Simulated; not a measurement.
**Ag(100) / 3 layers Al(100) / Ag(100): resistance against film thickness**

Wanted: interface resistance and thickness dependence for Ag(100) / 3 layers Al(100) / Ag(100).

Method: plane-wave DFT, PBE, PAW files; ballistic transport by layer matching (Landauer), zero bias; PAW set soft_1, in the first sound run; inputs show where later runs differ.

**1. Set-up**

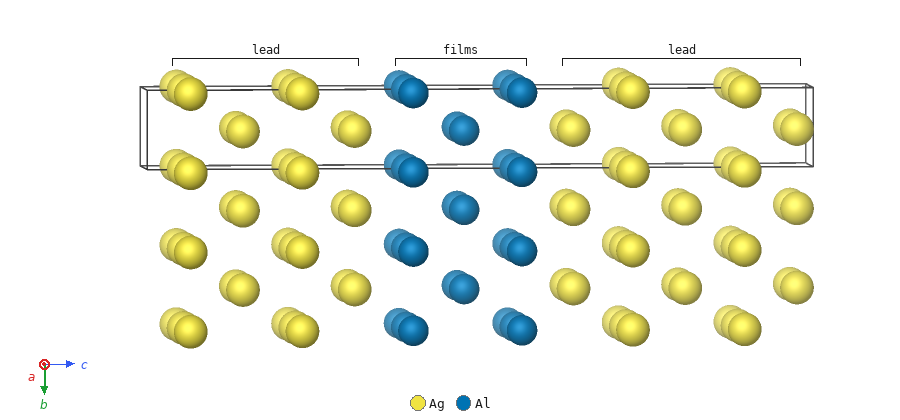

The cell as given, from the side, with the c axis across the page (silver yellow, aluminium blue). 2×3×1 cells are drawn. Some periodic images of atoms are drawn too.

The cell holds 12 atoms: 9 Ag and 3 Al. Its edges and angles: a = 2.889 Å, b = 2.889 Å, c = 24.347 Å, α = 90.0°, β = 90.0°, γ = 90.0°. It derives from Ag and Al. Regions: lead, 9 atoms (9 Ag); films, 3 atoms (3 Al). The structure is stacked along c, and the current runs across the ab planes.

**2. With 3 layers**

The film is laid into the lead at the lead's in-plane lattice, and the cell closes on the lead's own image. The mesh across the current, 26×26, is finer than the density's, because channels open and close sharply across the zone. Energies from -1 to 1 eV in steps of 0.036 eV cover the slope of the Fermi function at 300 K, so the program can form a conductance.

Contents of input.yaml:

```yaml
crystal:
  lattice:
    - [2.8893797293, 0.0, 0.0]
    - [0.0, 2.8893797293, 0.0]
    - [0.0, 0.0, 24.3467695194]
  atoms:
    - { symbol: Ag, position: [0.0, 0.0, 0.0419583386] }
    - { symbol: Ag, position: [0.5, 0.5, 0.1258750159] }
    - { symbol: Ag, position: [0.0, 0.0, 0.2097916931] }
    - { symbol: Ag, position: [0.5, 0.5, 0.2937083704] }
    - { symbol: Al, position: [0.0, 0.0, 0.3764583598] }
    - { symbol: Al, position: [0.5, 0.5, 0.4580416614] }
    - { symbol: Al, position: [0.0, 0.0, 0.5396249629] }
    - { symbol: Ag, position: [0.5, 0.5, 0.6223749523] }
    - { symbol: Ag, position: [0.0, 0.0, 0.7062916296] }
    - { symbol: Ag, position: [0.5, 0.5, 0.7902083069] }
    - { symbol: Ag, position: [0.0, 0.0, 0.8741249841] }
    - { symbol: Ag, position: [0.5, 0.5, 0.9580416614] }
kpoints:
  mp_grid: { grid: [13, 13, 1] }
hamiltonian:
  xc: pbe
  pseudopotentials: { kind: paw, paw: { folder: soft_1 } }
scf:
  occupations: { method: fermi_dirac, width: 0.1 }
output:
  transmission: { leads: [[0, 1]], kmesh: [26, 26], e_range: [-1.0, 1.0], de: 0.036 }
  write_potential: true
  write_density: true
  volumetric_format: npy
  elf: true
```

On the command line:

```console
$ dft run input.yaml --threads 4 --pin off --max-ram 8192MiB --backend cpu --events-out ev --progress --plain --runs-dir out
```

Numbers of over 12 decimals in the logs are rounded to 6 here.

What it wrote:

```text
Engine: dft, x86_64-unknown-linux-gnu
Pseudopotentials: kind: paw
Pseudopotential: Ag, paw, valence charge 19, recommended cutoff 420 eV (normal), soft_1/Ag.paw
Pseudopotential: Al, paw, valence charge 3, recommended cutoff 420 eV (normal), soft_1/Al.paw
Functional definition: PBE
  parameter kappa = 0.804
  parameter beta = 0.066725
  exchange = pbe_x(kappa = kappa, mu = beta*pi^2/3)
  correlation = pbe_c(beta = beta)
Crystal: 12 atoms, lattice volume = 203.259 Å³
Basis set: ecut = 420 eV, 3957 PW (Γ)
Bands: 108, of which v1, the nominal top of the filled ones, is band 90 counted from 1 (89 counted from 0)
Symmetry: 16 space group operations
Space group: P4/mmm (ITA 123), of the structure as read, at distance tolerance 5.9e-5 Å
k-points: 28 of 169
Non-local potential: Ag, projectors of the file, l = 0: 3, l = 1: 2, l = 2: 2, l = 3: 1
Non-local potential: Al, projectors of the file, l = 0: 2, l = 1: 2, l = 2: 1
PAW form: soft (Blöchl's): semilocal exchange-correlation on the pseudo side does not see the compensation charge
PAW one-centre angular grid: Ag, 590 points (default); XC on 64 Gauss nodes
PAW one-centre angular grid: Al, 110 points (default); XC on 64 Gauss nodes
Initial density: superposition of atomic densities (chi_scale 0.1, normalization cell, long waves of neutral atoms (reshape's long-wave potential 4.29 eV rms, cloud 2.66 Å wide))
Initial wavefunctions: pseudopotential atomic-orbital guess
Functional: x = pbe(κ = 0.804, μ = 0.219515), c = pbe(β = 0.066725)
SCF iter   1: F=—  HF=-69933.721050 eV  |F-HF|=—  |Δ(HF+E_count)|=         —  Δρ=8.31e-2  dr2=1.15e2  ethr=3.10e-3  ⟨swp⟩=5.3  Hψ=10053  notcnv=0  defer=88
preconditioner: auto → Kerker (q_TF=auto, 2.674 Å⁻¹)  [metal: Δε(μ)=0.022 eV  Ē_g=8.050 eV  σ=0.100 eV  W_gap=0.05  n_scr=72 (ndim 8)  ℏωp=27.1 eV  f_vac=0.000  D(μ)=4.24/eV (n_scr^D=14)]
SCF iter   2: F=—  HF=-69929.261693 eV  |F-HF|=—  |Δ(HF+E_count)|=    4.46e0  Δρ=2.66e-2  dr2=3.18e1  ethr=3.10e-3  ⟨swp⟩=2.2  Hψ=6186  notcnv=0  defer=167
SCF iter   3: F=—  HF=-69928.360321 eV  |F-HF|=—  |Δ(HF+E_count)|=   9.01e-1  Δρ=1.16e-2  dr2=1.01e1  ethr=3.10e-3  ⟨swp⟩=1.2  Hψ=3518  notcnv=0  defer=166
SCF iter   4: F=—  HF=-69928.088946 eV  |F-HF|=—  |Δ(HF+E_count)|=   2.71e-1  Δρ=3.92e-3  dr2=1.45e-1  ethr=3.10e-3  ⟨swp⟩=1.5  Hψ=3505  notcnv=0  defer=179
SCF iter   5: F=—  HF=-69928.074148 eV  |F-HF|=—  |Δ(HF+E_count)|=   1.48e-2  Δρ=1.54e-3  dr2=7.65e-2  ethr=8.04e-5  ⟨swp⟩=1.1  Hψ=3414  notcnv=0  defer=184
SCF iter   6: F=—  HF=-69928.072121 eV  |F-HF|=—  |Δ(HF+E_count)|=   2.03e-3  Δρ=6.22e-4  dr2=9.47e-3  ethr=4.25e-5  ⟨swp⟩=1.0  Hψ=2830  notcnv=0  defer=184
SCF iter   7: F=—  HF=-69928.072094 eV  |F-HF|=—  |Δ(HF+E_count)|=   2.69e-5  Δρ=2.09e-4  dr2=1.50e-3  ethr=5.26e-6  ⟨swp⟩=1.0  Hψ=2830  notcnv=0  defer=184
SCF iter   8: F=—  HF=-69928.072032 eV  |F-HF|=—  |Δ(HF+E_count)|=   6.23e-5  Δρ=6.58e-5  dr2=1.13e-4  ethr=8.34e-7  ⟨swp⟩=1.1  Hψ=2836  notcnv=0  defer=184
SCF iter   9: F=—  HF=-69928.072018 eV  |F-HF|=—  |Δ(HF+E_count)|=   1.36e-5  Δρ=3.48e-5  dr2=2.33e-5  ethr=6.25e-8  ⟨swp⟩=1.0  Hψ=2831  notcnv=0  defer=184
SCF iter  10: F=—  HF=-69928.072027 eV  |F-HF|=—  |Δ(HF+E_count)|=   8.52e-6  Δρ=1.73e-5  dr2=3.60e-6  ethr=1.29e-8  ⟨swp⟩=1.1  Hψ=2842  notcnv=0  defer=184
SCF iter  11: F=—  HF=-69928.072026 eV  |F-HF|=—  |Δ(HF+E_count)|=   2.87e-7  Δρ=4.02e-6  dr2=4.38e-7  ethr=2.00e-9  ⟨swp⟩=1.5  Hψ=2854  notcnv=0  defer=184
SCF iter  12: F=-69928.072026 eV  HF=-69928.072026 eV  |F-HF|=4.98e-8  |Δ(HF+E_count)|=   1.67e-8  Δρ=2.69e-6  dr2=5.16e-8  ethr=5.56e-11  ⟨swp⟩=9.3  Hψ=10035  notcnv=0
SCF 1 converged in 12 iterations: F = -69928.072026 eV  dr2 = 5.16e-8
  greatest PAW one-centre occupation: 1.001 electrons in one spin orbital (limit 2), on the Ag atom at site 7 (counted from 0), in its partial waves of l = 0
transmission: 329 of 3255 steps passed
transmission: 651 of 3255 steps passed
[...]
transmission: 3255 of 3255 steps passed
SCF converged after 12 iterations
Free energy (F): -69928.072026 eV
Harris-Foulkes:  -69928.072026 eV  (|F-HF|=4.98e-8)
Internal energy: -69927.937001 eV  (E = F + TS)
E sigma→0 (E₀):  -69928.004514 eV
Entropy (-TS):   -0.135026 eV (-11.252 meV/atom)
Fermi energy:    15.052899 eV
--- Per-component energies (eV) ---
  E_band       = -2433.917712
  E_kinetic    = 4276.117136
  E_local      = -74607.259157  (includes V_loc(G=0)·N_el)
  E_nonlocal   = 313.573245
  E_hartree    = 36996.128617
  E_xc         = -1546.109995
  E_vxc        = -1901.657170  (∫ρ·V_xc dr)
  E_paw        = -37004.013934  (= ΣΔE_a)
  E_vpaw       = -4506.942453  (= ΣTr[D̂ρ^β])
  E_aug_tail   = 0.003337  (compensation charges beyond the density's cutoff)
  E_ewald      = 1643.623751
  E_smearing   = -0.135026  (= −TS)
  E_closure    = -0.000000  (closes the sum)
  Σ components = -69928.072026   (vs F -69928.072026, Δ=0.00e0)
--- Band table (eV; the first three rows and the last of 28) ---
  k-point 0: bands = [... 86 lower, 11.9368, 11.9706, 12.1588, 12.1588, 13.6408, 14.2291, 15.9799, 17.6915, ... 14 higher]
  k-point 1: bands = [... 86 lower, 12.0227, 12.0825, 12.1522, 12.1533, 13.9205, 14.5198, 16.2936, 17.8209, ... 14 higher]
  k-point 2: bands = [... 86 lower, 12.0616, 12.1188, 12.5505, 12.7419, 14.5631, 15.1668, 16.8096, 17.0766, ... 14 higher]
  k-point 27: bands = [... 86 lower, 14.9230, 15.8802, 16.1775, 16.4698, 16.6720, 16.7717, 17.1738, 17.3901, ... 14 higher]
--- Transmission ---
  basis      : 69 plane waves across, 31 finite elements along
  points     : 105, standing for a mesh of 26 x 26
  filling    : by the input's occupations and mesh, since the crystals that have channels conduct as metals do. If one of these is a semiconductor, that mesh has misplaced its level
  energies   : 56 from -1.000000 to 0.980000 eV about the Fermi level, 0.036000 eV apart; the leads are filled to 0.000000 eV, and channels, transmission and decay are at 0.008000 eV
  crystal 0  : Ag1, at the sites [0, 1], period 2.0431 Å, over 18.39 Å; its Hamiltonian steps by up to 1.2 meV
    offset         : up to 0.0000 Å between an atom of the period and one for which it stands
    filled         : 27.3 meV over the level at which it is neutral
    channels       : 9.245562e-1 a spin
    conductance    : 8.5400e14 S/m² at 300 K; may be off by some 0.0 % by where its bands' edges are placed, 4.6 % from the k-mesh, 0.4 % from the distance to neutral
    slowest decay  : 0.0794 /Å at (0.5000, 0.2308)
  junction   : crystal 0 to crystal 0, -0.70 to 21.61 Å
    transmission   : 6.583634e-1 a spin
    conductance    : 6.1242e14 S/m² at 300 K (6.1321e14 on every other point, 6.1244e14 on every other energy)
    error estimate : 0.0 % from the energy spacing and 0.0 % from band edges of the leads and from resonances (wavevectors taken as independent; lower de), 5.2 % from the k-mesh, 0.3 % from the steps of its leads' Hamiltonians or their offsets (lay more layers), 0.0 % from the distance to neutral
    resistance     : 4.6191e-4 Ω µm² beyond half of each lead's own
```

Wall time 84 s (4 threads of Intel Xeon Platinum 8488C (Sapphire Rapids), shared host); peak memory 0.98 GiB.

This step gave:

* free energy: -69928.0720 eV
* energy at zero smearing: -69928.0045 eV
* Fermi energy: 15.05 eV
* cell area: 8.349 Å²
* step of the lead's potential: 1.2 meV
* ballistic conductance of the lead: 8.54e14 S/m²
* estimated errors of the lead's conductance: 0, 4.6, 0.4 % (band edges, k-mesh, distance from neutral)
* lead conductance per cell: 0.9202 G₀
* conductance of the junction: 6.12e14 S/m²
* junction conductance per cell: 0.6599 G₀
* estimated errors of the junction's conductance: 0, 0, 5.2, 0.3, 0 % (energy step, band edges, k-mesh, leads' steps, distance from neutral)
* area resistance that the stack adds (contact term taken off, spin by spin): 0.4619 fΩ m²

Per spin. Transmission, zone mean against energy, zero at the Fermi level:

| energy (eV) | transmission, zone mean |
| --- | --- |
| -1.000 | 0.636 |
| -0.892 | 0.646 |
| -0.784 | 0.648 |
| -0.640 | 0.665 |
| -0.568 | 0.673 |
| -0.532 | 0.666 |
| -0.496 | 0.674 |
| -0.424 | 0.689 |
| -0.316 | 0.682 |
| -0.244 | 0.694 |
| -0.172 | 0.677 |
| -0.064 | 0.659 |
| 0.008 | 0.658 |
| 0.044 | 0.652 |
| 0.080 | 0.668 |
| 0.152 | 0.655 |
| 0.296 | 0.634 |
| 0.404 | 0.658 |
| 0.512 | 0.649 |
| 0.620 | 0.665 |
| 0.764 | 0.649 |
| 0.872 | 0.628 |
| 0.980 | 0.631 |

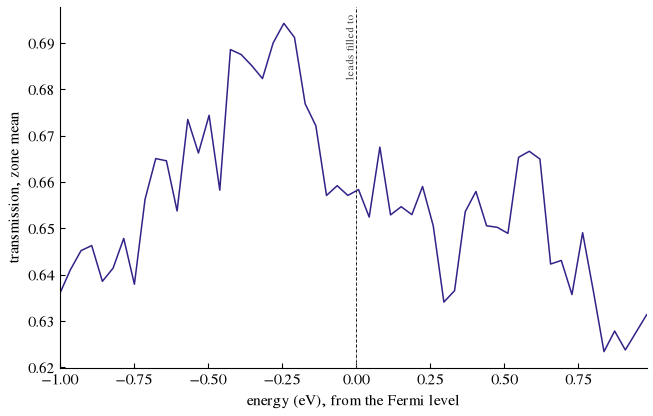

Transmission, zone mean, plotted against energy.

Per spin. Open channels, zone mean, lead against energy, zero at the Fermi level:

| energy (eV) | open channels, zone mean, lead |
| --- | --- |
| -1.000 | 0.800 |
| -0.892 | 0.812 |
| -0.784 | 0.818 |
| -0.640 | 0.842 |
| -0.532 | 0.883 |
| -0.424 | 0.889 |
| -0.316 | 0.877 |
| -0.172 | 0.913 |
| -0.064 | 0.913 |
| 0.008 | 0.925 |
| 0.044 | 0.936 |
| 0.152 | 0.942 |
| 0.296 | 0.948 |
| 0.404 | 0.960 |
| 0.512 | 0.960 |
| 0.620 | 0.960 |
| 0.764 | 0.960 |
| 0.872 | 0.960 |
| 0.980 | 0.978 |

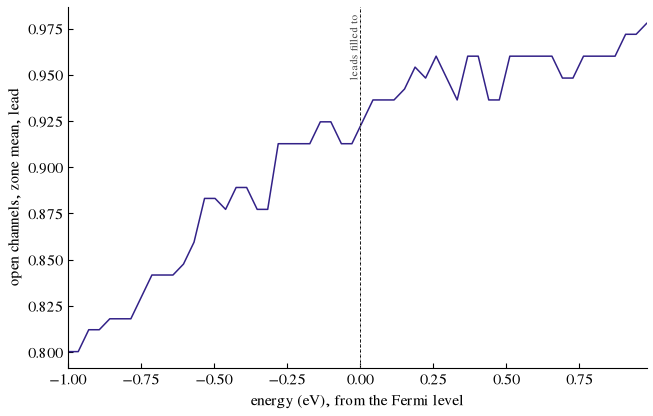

Open channels, zone mean, lead against energy.

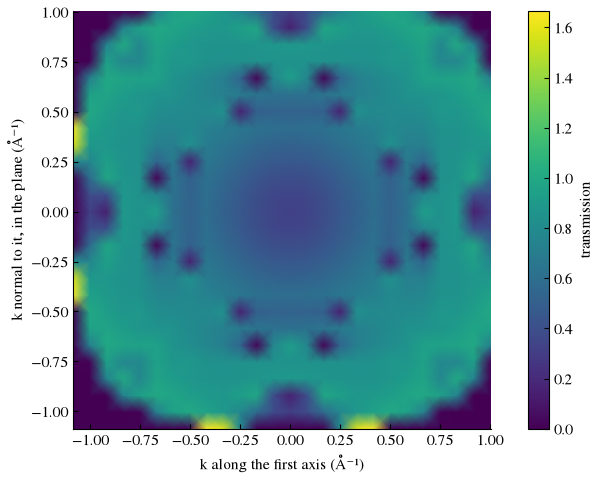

Transmission over k1 and k2. At 0.0080 eV from the Fermi level.

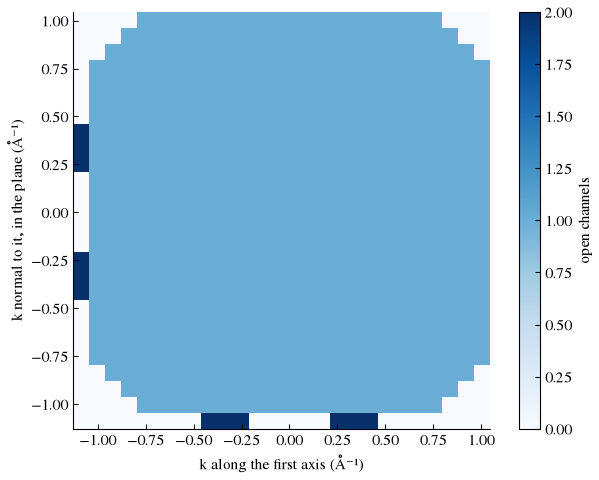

Open channels over k1 and k2. At 0.0080 eV from the Fermi level.

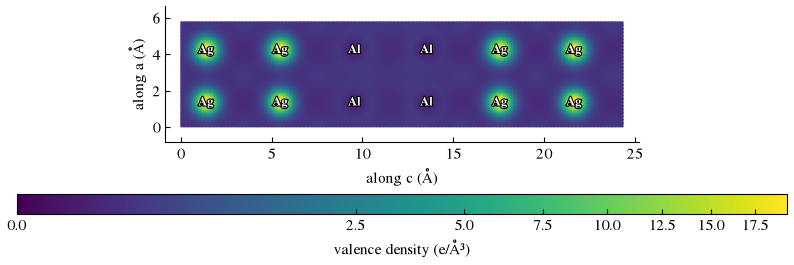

Valence density in the ca plane at fractional y = 0.000, with atoms of Ag and Al within 0.2 Å of it. It is the smooth field of the valence electrons, not physical close to the nuclei. The map starts off the cell's origin, so that atoms lie inside it. The colour scale is stretched toward low values.

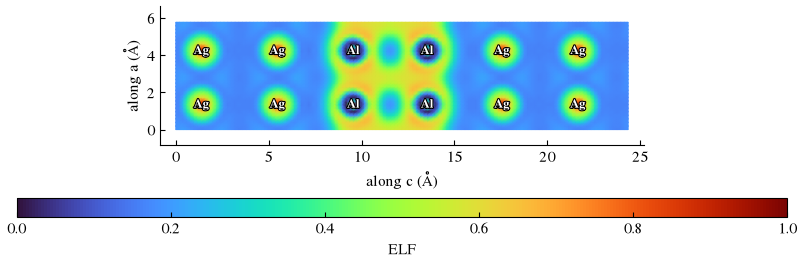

ELF in the ca plane at fractional y = 0.000, with atoms of Ag and Al within 0.2 Å of it. It is the smooth field of the valence electrons, not physical close to the nuclei. The map starts off the cell's origin, so that atoms lie inside it.

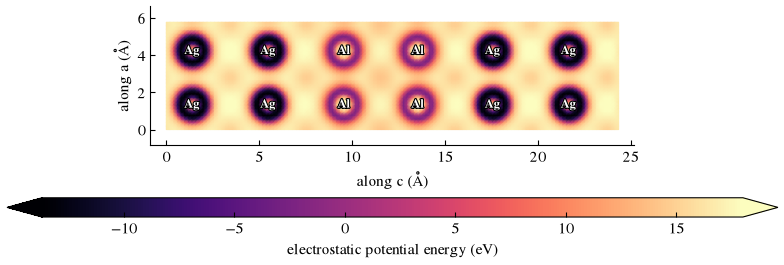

Electrostatic potential energy in the ca plane at fractional y = 0.000, with atoms of Ag and Al within 0.2 Å of it. With pseudopotentials it is smooth inside the atoms' cores, unlike the true potential. The map starts off the cell's origin, so that atoms lie inside it.

The lead's potential steps by 1.2 meV from period to period, small in itself. The program estimates the junction's conductance to 5.2 % from the k-mesh, 0 % from the leads' distance from neutral and 0.3 % from their steps.

By hand: 1/G − 1/G_lead = 1/0.6124 − 1/0.854 = 0.462 fΩ m² with G in 10¹⁵ S/m².

**3. With 5 layers, film layers 5**

The stack now holds 5 film layers; the k-mesh follows the cell, and the energies span -0.27 to 0.27 eV.

System of this step: Ag(100) / 5 layers Al(100) / Ag(100). The cell holds 14 atoms: 9 Ag and 5 Al. Its edges and angles: a = 2.889 Å, b = 2.889 Å, c = 28.319 Å, α = 90.0°, β = 90.0°, γ = 90.0°. It derives from Ag and Al. Regions: lead, 9 atoms (9 Ag); films, 5 atoms (5 Al). The structure is stacked along c, and the current runs across the ab planes.

Contents of input.yaml:

```yaml
crystal:
  lattice:
    - [2.8893797293, 0.0, 0.0]
    - [0.0, 2.8893797293, 0.0]
    - [0.0, 0.0, 28.319349199]
  atoms:
    - { symbol: Ag, position: [0.0, 0.0, 0.0360725097] }
    - { symbol: Ag, position: [0.5, 0.5, 0.1082175292] }
    - { symbol: Ag, position: [0.0, 0.0, 0.1803625487] }
    - { symbol: Ag, position: [0.5, 0.5, 0.2525075682] }
    - { symbol: Al, position: [0.0, 0.0, 0.3236495604] }
    - { symbol: Al, position: [0.5, 0.5, 0.3937885253] }
    - { symbol: Al, position: [0.0, 0.0, 0.4639274903] }
    - { symbol: Al, position: [0.5, 0.5, 0.5340664552] }
    - { symbol: Al, position: [0.0, 0.0, 0.6042054201] }
    - { symbol: Ag, position: [0.5, 0.5, 0.6753474123] }
    - { symbol: Ag, position: [0.0, 0.0, 0.7474924318] }
    - { symbol: Ag, position: [0.5, 0.5, 0.8196374513] }
    - { symbol: Ag, position: [0.0, 0.0, 0.8917824708] }
    - { symbol: Ag, position: [0.5, 0.5, 0.9639274903] }
kpoints:
  mp_grid: { grid: [13, 13, 1] }
hamiltonian:
  xc: pbe
  pseudopotentials: { kind: paw, paw: { folder: soft_1 } }
scf:
  occupations: { method: fermi_dirac, width: 0.1 }
output:
  transmission:
    leads: [[0, 1]]
    kmesh: [26, 26]
    e_range: [-0.27, 0.27]
    de: 0.036
  write_potential: true
  write_density: true
  volumetric_format: npy
```

What it wrote:

```text
[...]
Crystal: 14 atoms, lattice volume = 236.425 Å³
Basis set: ecut = 420 eV, 4587 PW (Γ)
Bands: 112, of which v1, the nominal top of the filled ones, is band 93 counted from 1 (92 counted from 0)
Symmetry: 16 space group operations
[...]
k-points: 28 of 169
[...]
--- Transmission ---
  basis      : 69 plane waves across, 36 finite elements along
  points     : 105, standing for a mesh of 26 x 26
[...]
filled         : 40.6 meV over the level at which it is neutral
    channels       : 9.245562e-1 a spin
[...]
slowest decay  : 0.0451 /Å at (0.5000, 0.2308)
  junction   : crystal 0 to crystal 0, -0.70 to 25.58 Å
    transmission   : 5.427685e-1 a spin
[...]
resistance     : 8.1313e-4 Ω µm² beyond half of each lead's own
[key lines of the parts left out:]
SCF converged after 11 iterations
Free energy (F): -71003.102758 eV
Fermi energy:    14.077565 eV
```

Run time: 41 s. Hardware: 4 threads; peak memory 1.1 GiB; 2.6 min of CPU time.

Numbers from this step:

* free energy: -71003.1028 eV
* energy at zero smearing: -71003.0248 eV
* Fermi energy: 14.08 eV
* step of the lead's potential: 1.5 meV
* ballistic conductance of the lead: 8.56e14 S/m²
* estimated errors of the lead's conductance: 0, 4.6, 0.6 % (band edges, k-mesh, distance from neutral)
* lead conductance per cell: 0.9226 G₀
* conductance of the junction: 5.05e14 S/m²
* junction conductance per cell: 0.5439 G₀
* estimated errors of the junction's conductance: 0.2, 0, 5.6, 0.5, 0.8 % (energy step, band edges, k-mesh, leads' steps, distance from neutral)
* area resistance that the stack adds (contact term taken off, spin by spin): 0.8131 fΩ m²

Per spin. Transmission, zone mean against energy, zero at the Fermi level:

| energy (eV) | transmission, zone mean |
| --- | --- |
| -0.270 | 0.576 |
| -0.234 | 0.574 |
| -0.198 | 0.563 |
| -0.162 | 0.541 |
| -0.126 | 0.547 |
| -0.090 | 0.561 |
| -0.054 | 0.554 |
| -0.018 | 0.529 |
| 0.018 | 0.543 |
| 0.054 | 0.553 |
| 0.090 | 0.556 |
| 0.126 | 0.542 |
| 0.162 | 0.551 |
| 0.198 | 0.555 |
| 0.234 | 0.562 |
| 0.270 | 0.572 |

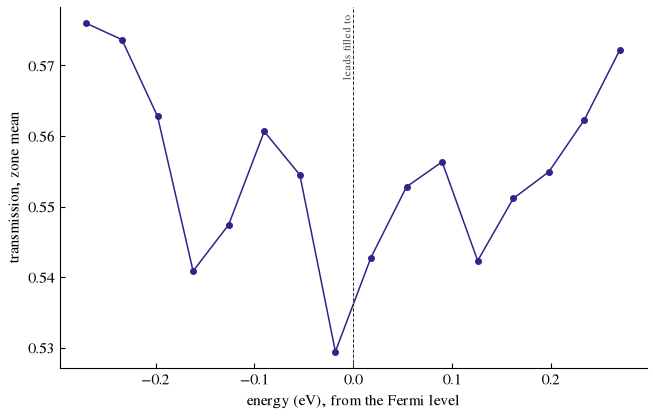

Transmission, zone mean, plotted against energy.

The conductance of the junction is 5.0e14 S/m², 18 % under the 6.1e14 S/m² of the last finished run.

[end of part 1 of 2]

[Logs are printed without paths, hosts, clocks, repeated set-up lines and the standing remarks that a program may print on its own settings, such as how far it seeks lower states.]

[Hosts, paths, dates, database ids (printed as entryN), source tags and the programs' standing remarks are cut or masked in the printed files.]
